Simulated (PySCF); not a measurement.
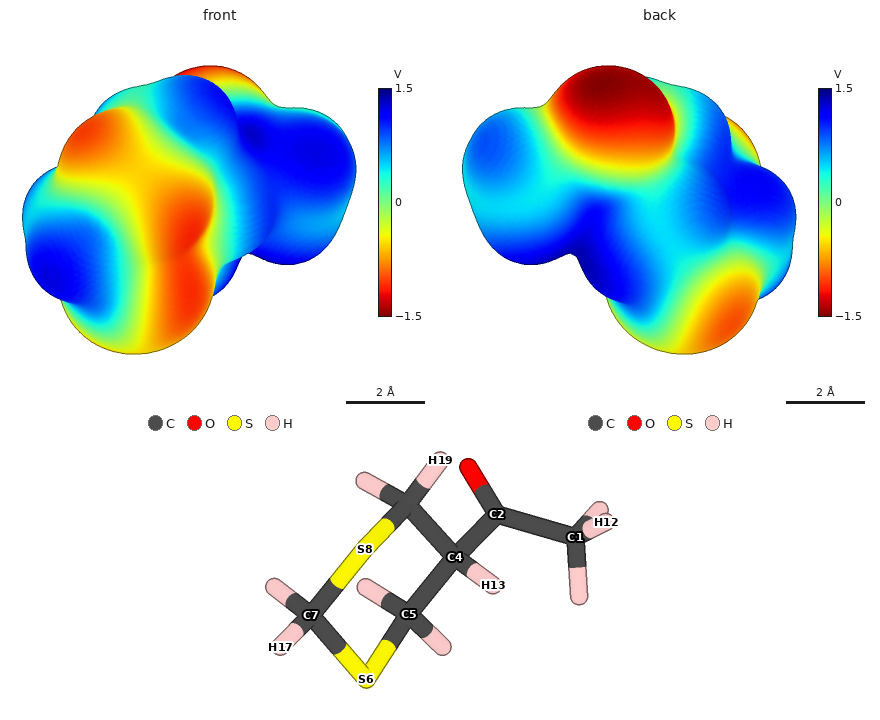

The picture shows: C6H10OS2 (SMILES CC(=O)C1CSCSC1). The molecular electrostatic potential painted on the density surface at 0.002 e/bohr³, seen from the front and from behind; red is negative and blue positive. The bare structure is drawn below in the same view.

Geometry: GFN2-xTB.

All numbers below come from PBE0/6-31G*, SCF density, gas phase, non-relativistic in PySCF 2.14.0.

The calculation's input:

```
{"job": {"xc": "PBE0", "basis": "6-31G*", "kind": "nmr", "pop": true}, "charge": 0, "multiplicity": 1}
C     -2.733323     0.621542     0.251733
C     -1.654611    -0.391230    -0.009292
O     -1.870210    -1.510373    -0.396060
C     -0.234050     0.116289     0.234990
C      0.356989     0.449091    -1.137261
S      1.948700     1.324678    -1.013201
C      2.874180     0.021414    -0.158981
S      2.207446    -0.362785     1.480958
C      0.575816    -0.964354     0.946989
H     -3.697466     0.240325    -0.073924
H     -2.507051     1.552844    -0.262829
H     -2.772052     0.829684     1.319915
H     -0.254125     1.023221     0.846008
H     -0.295386     1.126098    -1.688055
H      0.503553    -0.460143    -1.722941
H      2.868225    -0.880255    -0.770060
H      3.887946     0.385666    -0.018859
H      0.712843    -1.833965     0.302535
H      0.072773    -1.278497     1.860873
```

Run with:

```sh
OMP_NUM_THREADS=1 python ens_run.py task.json out
```

Where is the surface potential most negative and most positive?

The most negative region (about −1.5 V) lies over O3, the most positive (about +1.3 V) over C2, H11 and H14. O3 is a likely acceptor of a hydrogen bond.

Cost: the PBE0/6-31G* NMR shielding run behind this (19 atoms in its input) took 35 s (wall time) on one thread of Arm Neoverse V1, with a peak memory of 0.78 GiB. The host was shared with other jobs.
